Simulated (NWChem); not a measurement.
Run report: CuCl (charge +1), single-point calculation (part 2 of 2)

CuCl, charge +1, multiplicity 2; HF/STO-3G, UHF (NWChem 7.3.0). The run did not end well. The geometry is that of the parent species in another charge or spin state. The geometry comes from this level: PBE0-D4/def2-TZVP.

Geometry of the input (Å):
```
Cl 0.8983  -0.3452  0.4464
Cu -0.8688  0.2850  -0.4424
```

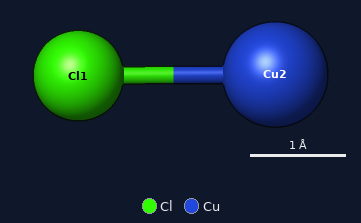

Fig. 1: The structure (ball-and-stick view, seen on its broad side; atoms are numbered from 1 in the order of the input). Sticks mark near contacts.

### The program's output, continued
```
 Vector   15  Occ=1.000000D+00  E=-1.273623D+00
              MO Center=  6.9D-01, -2.7D-01,  3.4D-01, r^2= 9.6D-01
   Bfn.  Coefficient  Atom+Function         Bfn.  Coefficient  Atom+Function
  ----- ------------  ---------------      ----- ------------  ---------------
     6      0.961719  1 Cl s                  2     -0.279521  1 Cl s
     7     -0.151883  1 Cl px

 Vector   16  Occ=1.000000D+00  E=-9.628371D-01
              MO Center= -8.6D-01,  2.8D-01, -4.4D-01, r^2= 2.1D-01
   Bfn.  Coefficient  Atom+Function         Bfn.  Coefficient  Atom+Function
  ----- ------------  ---------------      ----- ------------  ---------------
    25      0.734511  2 Cu d  0              26     -0.557894  2 Cu d  1
    24      0.264916  2 Cu d -1              27     -0.265978  2 Cu d  2

 Vector   17  Occ=1.000000D+00  E=-9.627420D-01
              MO Center= -8.6D-01,  2.8D-01, -4.4D-01, r^2= 2.0D-01
   Bfn.  Coefficient  Atom+Function         Bfn.  Coefficient  Atom+Function
  ----- ------------  ---------------      ----- ------------  ---------------
    27      0.776494  2 Cu d  2              23      0.460360  2 Cu d -2
    25      0.366426  2 Cu d  0              24      0.163730  2 Cu d -1

 Vector   18  Occ=1.000000D+00  E=-8.975701D-01
              MO Center= -8.6D-01,  2.8D-01, -4.4D-01, r^2= 2.0D-01
   Bfn.  Coefficient  Atom+Function         Bfn.  Coefficient  Atom+Function
  ----- ------------  ---------------      ----- ------------  ---------------
    24      0.879404  2 Cu d -1              23     -0.389800  2 Cu d -2
    25     -0.200588  2 Cu d  0

 Vector   19  Occ=1.000000D+00  E=-8.973417D-01
              MO Center= -8.6D-01,  2.8D-01, -4.4D-01, r^2= 2.0D-01
   Bfn.  Coefficient  Atom+Function         Bfn.  Coefficient  Atom+Function
  ----- ------------  ---------------      ----- ------------  ---------------
    23      0.647234  2 Cu d -2              26     -0.508009  2 Cu d  1
    25     -0.478396  2 Cu d  0              24      0.272005  2 Cu d -1

 Vector   20  Occ=1.000000D+00  E=-8.802729D-01
              MO Center= -7.7D-01,  2.5D-01, -3.9D-01, r^2= 5.2D-01
   Bfn.  Coefficient  Atom+Function         Bfn.  Coefficient  Atom+Function
  ----- ------------  ---------------      ----- ------------  ---------------
    26      0.604134  2 Cu d  1              27     -0.524275  2 Cu d  2
    23      0.442704  2 Cu d -2              25      0.225232  2 Cu d  0
    24      0.224082  2 Cu d -1               7      0.172532  1 Cl px

 Vector   21  Occ=1.000000D+00  E=-7.109678D-01
              MO Center=  6.7D-01, -2.6D-01,  3.3D-01, r^2= 1.8D+00
   Bfn.  Coefficient  Atom+Function         Bfn.  Coefficient  Atom+Function
  ----- ------------  ---------------      ----- ------------  ---------------
     7      0.593875  1 Cl px                19     -0.480166  2 Cu s
     6      0.461678  1 Cl s                  9      0.299794  1 Cl pz
    20     -0.219377  2 Cu px                 8     -0.210525  1 Cl py
     3     -0.174106  1 Cl px

 Vector   22  Occ=1.000000D+00  E=-6.668998D-01
              MO Center=  7.8D-01, -3.0D-01,  3.9D-01, r^2= 1.2D+00
   Bfn.  Coefficient  Atom+Function         Bfn.  Coefficient  Atom+Function
  ----- ------------  ---------------      ----- ------------  ---------------
     9      0.866131  1 Cl pz                 7     -0.337115  1 Cl px
     8      0.278128  1 Cl py                 5     -0.235118  1 Cl pz
    22      0.178830  2 Cu pz

 Vector   23  Occ=1.000000D+00  E=-6.668821D-01
              MO Center=  7.8D-01, -3.0D-01,  3.9D-01, r^2= 1.2D+00
   Bfn.  Coefficient  Atom+Function         Bfn.  Coefficient  Atom+Function
  ----- ------------  ---------------      ----- ------------  ---------------
     8      0.881686  1 Cl py                 7      0.381576  1 Cl px
     4     -0.239361  1 Cl py                21      0.181615  2 Cu py

 Vector   24  Occ=0.000000D+00  E=-2.574974D-01
              MO Center= -1.2D+00,  3.9D-01, -5.9D-01, r^2= 2.7D+00
   Bfn.  Coefficient  Atom+Function         Bfn.  Coefficient  Atom+Function
  ----- ------------  ---------------      ----- ------------  ---------------
    19      0.902557  2 Cu s                  7      0.360131  1 Cl px
    20     -0.303040  2 Cu px                 9      0.180612  1 Cl pz
    22     -0.152322  2 Cu pz

 Vector   25  Occ=0.000000D+00  E=-1.361055D-01
              MO Center= -7.8D-01,  2.6D-01, -4.0D-01, r^2= 2.7D+00
   Bfn.  Coefficient  Atom+Function         Bfn.  Coefficient  Atom+Function
  ----- ------------  ---------------      ----- ------------  ---------------
    22      0.897512  2 Cu pz                20     -0.461094  2 Cu px
     9     -0.331627  1 Cl pz                18     -0.199543  2 Cu pz
     7      0.170485  1 Cl px

 Vector   26  Occ=0.000000D+00  E=-1.360414D-01
              MO Center= -7.9D-01,  2.5D-01, -4.0D-01, r^2= 2.7D+00
   Bfn.  Coefficient  Atom+Function         Bfn.  Coefficient  Atom+Function
  ----- ------------  ---------------      ----- ------------  ---------------
    21      0.961410  2 Cu py                 8     -0.355206  1 Cl py
    20      0.260756  2 Cu px                17     -0.213770  2 Cu py
    22      0.163110  2 Cu pz

 Vector   27  Occ=0.000000D+00  E= 7.403900D-02
              MO Center= -4.8D-01,  1.5D-01, -2.5D-01, r^2= 2.8D+00
   Bfn.  Coefficient  Atom+Function         Bfn.  Coefficient  Atom+Function
  ----- ------------  ---------------      ----- ------------  ---------------
    20      1.014766  2 Cu px                 6     -0.686697  1 Cl s
     7      0.688844  1 Cl px                19      0.512238  2 Cu s
    22      0.510343  2 Cu pz                21     -0.361863  2 Cu py
     9      0.346269  1 Cl pz                 8     -0.245933  1 Cl py
    16     -0.168437  2 Cu px

                     UHF Final Beta Molecular Orbital Analysis
                     -----------------------------------------

 Vector   13  Occ=1.000000D+00  E=-3.780963D+00
              MO Center= -8.7D-01,  2.9D-01, -4.4D-01, r^2= 1.8D-01
   Bfn.  Coefficient  Atom+Function         Bfn.  Coefficient  Atom+Function
  ----- ------------  ---------------      ----- ------------  ---------------
    17      1.021448  2 Cu py                13     -0.366269  2 Cu py
    16      0.221031  2 Cu px

 Vector   14  Occ=1.000000D+00  E=-3.780524D+00
              MO Center= -8.7D-01,  2.8D-01, -4.4D-01, r^2= 1.8D-01
   Bfn.  Coefficient  Atom+Function         Bfn.  Coefficient  Atom+Function
  ----- ------------  ---------------      ----- ------------  ---------------
    18      0.939652  2 Cu pz                16     -0.471653  2 Cu px
    14     -0.336934  2 Cu pz                12      0.169122  2 Cu px

 Vector   15  Occ=1.000000D+00  E=-1.283330D+00
              MO Center=  6.9D-01, -2.7D-01,  3.4D-01, r^2= 9.4D-01
   Bfn.  Coefficient  Atom+Function         Bfn.  Coefficient  Atom+Function
  ----- ------------  ---------------      ----- ------------  ---------------
     6      0.965865  1 Cl s                  2     -0.280030  1 Cl s
     7     -0.165071  1 Cl px

 Vector   16  Occ=1.000000D+00  E=-8.012713D-01
              MO Center= -8.6D-01,  2.8D-01, -4.4D-01, r^2= 2.2D-01
   Bfn.  Coefficient  Atom+Function         Bfn.  Coefficient  Atom+Function
  ----- ------------  ---------------      ----- ------------  ---------------
    24      0.860933  2 Cu d -1              23     -0.410171  2 Cu d -2
    25     -0.198556  2 Cu d  0              26      0.160293  2 Cu d  1

 Vector   17  Occ=1.000000D+00  E=-8.008549D-01
              MO Center= -8.5D-01,  2.8D-01, -4.3D-01, r^2= 2.3D-01
   Bfn.  Coefficient  Atom+Function         Bfn.  Coefficient  Atom+Function
  ----- ------------  ---------------      ----- ------------  ---------------
    23      0.632935  2 Cu d -2              26     -0.509747  2 Cu d  1
    25     -0.477919  2 Cu d  0              24      0.301694  2 Cu d -1

 Vector   18  Occ=1.000000D+00  E=-7.949958D-01
              MO Center= -4.2D-01,  1.3D-01, -2.2D-01, r^2= 1.4D+00
   Bfn.  Coefficient  Atom+Function         Bfn.  Coefficient  Atom+Function
  ----- ------------  ---------------      ----- ------------  ---------------
    26      0.536552  2 Cu d  1              27     -0.470868  2 Cu d  2
    23      0.409862  2 Cu d -2               7      0.389503  1 Cl px
    24      0.213485  2 Cu d -1               9      0.196447  1 Cl pz
    25      0.197113  2 Cu d  0               6      0.161694  1 Cl s

 Vector   19  Occ=1.000000D+00  E=-7.411187D-01
              MO Center=  1.8D-01, -8.9D-02,  8.5D-02, r^2= 2.4D+00
   Bfn.  Coefficient  Atom+Function         Bfn.  Coefficient  Atom+Function
  ----- ------------  ---------------      ----- ------------  ---------------
    19      0.584831  2 Cu s                  7     -0.479570  1 Cl px
     6     -0.406942  1 Cl s                 26      0.262115  2 Cu d  1
     9     -0.239898  1 Cl pz                27     -0.224589  2 Cu d  2
    23      0.190901  2 Cu d -2               8      0.173421  1 Cl py

 Vector   20  Occ=1.000000D+00  E=-6.663378D-01
              MO Center=  7.4D-01, -2.9D-01,  3.7D-01, r^2= 1.3D+00
   Bfn.  Coefficient  Atom+Function         Bfn.  Coefficient  Atom+Function
  ----- ------------  ---------------      ----- ------------  ---------------
     9      0.861617  1 Cl pz                 7     -0.393277  1 Cl px
     5     -0.234366  1 Cl pz                22      0.216274  2 Cu pz

 Vector   21  Occ=1.000000D+00  E=-6.661863D-01
              MO Center=  7.4D-01, -2.9D-01,  3.7D-01, r^2= 1.3D+00
   Bfn.  Coefficient  Atom+Function         Bfn.  Coefficient  Atom+Function
  ----- ------------  ---------------      ----- ------------  ---------------
     8      0.901459  1 Cl py                 7      0.309610  1 Cl px
     4     -0.245178  1 Cl py                21      0.226683  2 Cu py

 Vector   22  Occ=1.000000D+00  E=-6.054731D-01
              MO Center= -1.1D+00,  3.8D-01, -5.8D-01, r^2= 2.9D+00
   Bfn.  Coefficient  Atom+Function         Bfn.  Coefficient  Atom+Function
  ----- ------------  ---------------      ----- ------------  ---------------
    19      0.749634  2 Cu s                 20     -0.458338  2 Cu px
     7      0.355046  1 Cl px                22     -0.230331  2 Cu pz
     9      0.179566  1 Cl pz                21      0.163927  2 Cu py

 Vector   23  Occ=0.000000D+00  E=-1.837931D-01
              MO Center= -7.5D-01,  2.4D-01, -3.8D-01, r^2= 2.8D+00
   Bfn.  Coefficient  Atom+Function         Bfn.  Coefficient  Atom+Function
  ----- ------------  ---------------      ----- ------------  ---------------
    22      0.899580  2 Cu pz                20     -0.434611  2 Cu px
     9     -0.368756  1 Cl pz                18     -0.208166  2 Cu pz
     7      0.178174  1 Cl px

 Vector   24  Occ=0.000000D+00  E=-1.837315D-01
              MO Center= -7.5D-01,  2.4D-01, -3.8D-01, r^2= 2.8D+00
   Bfn.  Coefficient  Atom+Function         Bfn.  Coefficient  Atom+Function
  ----- ------------  ---------------      ----- ------------  ---------------
    21      0.951628  2 Cu py                 8     -0.390297  1 Cl py
    20      0.294569  2 Cu px                17     -0.220180  2 Cu py

 Vector   25  Occ=0.000000D+00  E= 3.065674D-02
              MO Center= -3.4D-01,  9.7D-02, -1.8D-01, r^2= 2.6D+00
   Bfn.  Coefficient  Atom+Function         Bfn.  Coefficient  Atom+Function
  ----- ------------  ---------------      ----- ------------  ---------------
    20      0.968794  2 Cu px                 6     -0.709279  1 Cl s
     7      0.689378  1 Cl px                19      0.648002  2 Cu s
    22      0.487227  2 Cu pz                 9      0.347086  1 Cl pz
    21     -0.345579  2 Cu py                 8     -0.245328  1 Cl py
    16     -0.164391  2 Cu px

 Vector   26  Occ=0.000000D+00  E= 3.735738D-01
              MO Center= -8.7D-01,  2.8D-01, -4.4D-01, r^2= 1.9D-01
   Bfn.  Coefficient  Atom+Function         Bfn.  Coefficient  Atom+Function
  ----- ------------  ---------------      ----- ------------  ---------------
    25      0.691872  2 Cu d  0              26     -0.569290  2 Cu d  1
    27     -0.340558  2 Cu d  2              24      0.259722  2 Cu d -1

 Vector   27  Occ=0.000000D+00  E= 3.735940D-01
              MO Center= -8.7D-01,  2.8D-01, -4.4D-01, r^2= 1.9D-01
   Bfn.  Coefficient  Atom+Function         Bfn.  Coefficient  Atom+Function
  ----- ------------  ---------------      ----- ------------  ---------------
    27      0.752178  2 Cu d  2              23      0.442199  2 Cu d -2
    25      0.444232  2 Cu d  0              24      0.183810  2 Cu d -1

 center of mass
 --------------
 x =  -0.44900224 y =   0.11318719 z =  -0.23607518

 moments of inertia (a.u.)
 ------------------
          95.291106538648          89.391905704626        -126.073509664029
          89.391905704626         314.068942425394          44.961533467416
        -126.073509664029          44.961533467416         282.537418225103

  Mulliken analysis of the total density
  --------------------------------------

    Atom       Charge   Shell Charges
 -----------   ------   -------------------------------------------------------
    1 Cl  17    17.14   2.00  2.00  5.99  2.01  5.14
    2 Cu  29    27.86   2.00  2.00  6.00  2.00  5.95  1.13  0.85  7.93

  Mulliken analysis of the alpha density
  --------------------------------------

    Atom       Charge   Shell Charges
 -----------   ------   -------------------------------------------------------
    1 Cl  17     8.53   1.00  1.00  2.99  1.01  2.53
    2 Cu  29    14.47   1.00  1.00  3.00  1.00  2.98  0.28  0.25  4.97

   Mulliken analysis of the beta density
   -------------------------------------

    Atom       Charge   Shell Charges
 -----------   ------   -------------------------------------------------------
    1 Cl  17     8.62   1.00  1.00  2.99  1.01  2.62
    2 Cu  29    13.38   1.00  1.00  3.00  1.00  2.97  0.86  0.59  2.96

   Mulliken analysis of the spin density
   -------------------------------------

    Atom       Charge   Shell Charges
 -----------   ------   -------------------------------------------------------
    1 Cl  17    -0.09   0.00  0.00 -0.00  0.00 -0.09
    2 Cu  29     1.09  -0.00 -0.00 -0.00 -0.00  0.00 -0.58 -0.34  2.00

       Multipole analysis of the density wrt the origin
       ------------------------------------------------

     L   x y z        total         alpha         beta         nuclear
     -   - - -        -----         -----         ----         -------
     0   0 0 0      1.000000    -23.000000    -22.000000     46.000000

     1   1 0 0     -1.979429      8.744549      8.029852    -18.753830
     1   0 1 0      0.658893     -2.039581     -1.830443      4.528917
     1   0 0 1     -1.005832      4.633114      4.264730     -9.903676

     2   2 0 0    -16.215969    -69.631925    -73.741141    127.157097
     2   1 1 0     -0.359208     21.668019     22.440436    -44.467663
     2   1 0 1      0.657188    -31.226583    -32.264598     64.148369
     2   0 2 0    -17.386942    -15.356336    -17.676498     15.645892
     2   0 1 1     -0.187342     10.919113     11.305865    -22.412320
     2   0 0 2    -17.141981    -23.477783    -26.030379     32.366182

 ------------------------------------------------------------------------
 scf energy failed                                                                                  0
 ------------------------------------------------------------------------
 ------------------------------------------------------------------------
  current input line :
    19: task scf energy
 ------------------------------------------------------------------------
 ------------------------------------------------------------------------
 This type of error is most commonly associated with calculations not reaching convergence criteria
 ------------------------------------------------------------------------

0:scf energy failed:Received an Error in Communication
  Errorcode: -1
```

### Outcome

```json
{"quantity": "outcome", "value": "not converged"}
{"quantity": "basis functions", "value": "27"}
{"quantity": "wall time", "value": "11 s"}
{"quantity": "peak memory", "value": "0.097 GiB"}
```

### What went wrong

The run did not converge. Its last values aren't those of a finished run. Notes on the run: scf energy failed.

Hardware: one thread of AMD EPYC 9R45 (Zen 5). The host was shared with other jobs.
